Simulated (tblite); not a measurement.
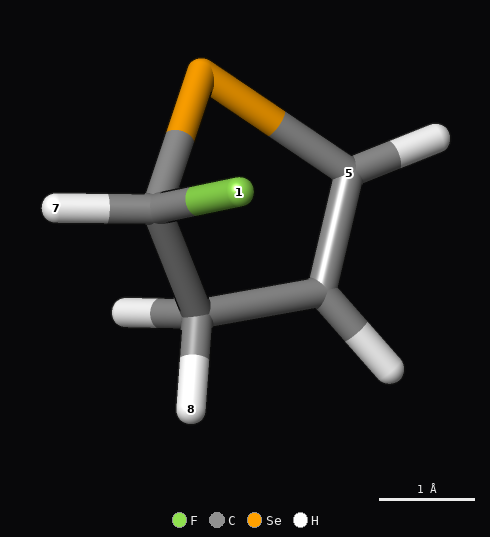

C4H5FSe, before the relaxation. A stick model, seen from a free direction.

These are results of tblite 0.8.0, GFN2-xTB geometry optimisation, gas phase, not measurements.

```xyz
11

F    -0.7819   -1.1042   -1.5626
C    -1.1506   -0.6777   -0.3279
C    -0.5534    0.6690    0.0131
C     0.8964    0.6800   -0.0168
C     1.5109   -0.4140    0.4181
Se    0.0767   -1.6516    0.9072
H    -2.1812   -0.8061   -0.0426
H    -1.0051    1.4813   -0.6175
H    -0.8515    0.8627    1.0933
H     1.4787    1.5511   -0.3570
H     2.5664   -0.5880    0.4668
```

Where does the relaxation end?

Answer. The largest move after the best rigid fit is that of Se6, 0.56 Å. Largest moves by element: Se 0.56 Å, F 0.51 Å, H 0.50 Å, C 0.15 Å. Some distances before and after: C5–Se6 1.956 → 1.895 Å, C3–C4 1.450 → 1.498 Å, C3–H9 1.137 → 1.093 Å, C3–H8 1.123 → 1.093 Å. Bond angles that change, for instance: C3–C2–Se6 93.0° → 108.1°, F1–C2–H7 117.6° → 106.2°, C4–C5–Se6 105.3° → 115.2°. Among other motions, torsion angles change about C2–C3 by about 35°, C3–C4 by about 30°, C2–Se6 by about 25°. After 42 geometry steps the energy has fallen by 0.643 eV.

The structure at the end:

```xyz
11

F    -1.2826   -1.0105   -1.5217
C    -1.0686   -0.7040   -0.2044
C    -0.5569    0.7282   -0.0680
C     0.9293    0.7160    0.1208
C     1.5058   -0.4419    0.4069
Se    0.3321   -1.9278    0.4922
H    -2.0163   -0.8916    0.3106
H    -0.8313    1.2838   -0.9680
H    -1.0332    1.2151    0.7874
H     1.4731    1.6425    0.0337
H     2.5541   -0.6073    0.5846
```

After the run, drawn alike:

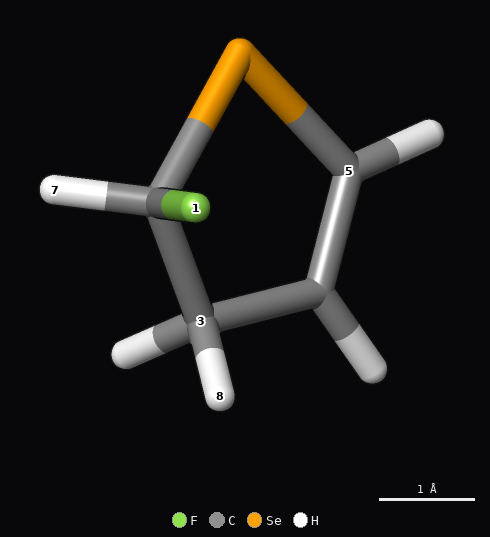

Time and hardware: the GFN2-xTB geometry optimisation behind this (11 atoms in its input) took 0.2 s on one thread of Arm Neoverse V1, with a peak memory of 0.18 GiB. The host was shared, so the time is rough.
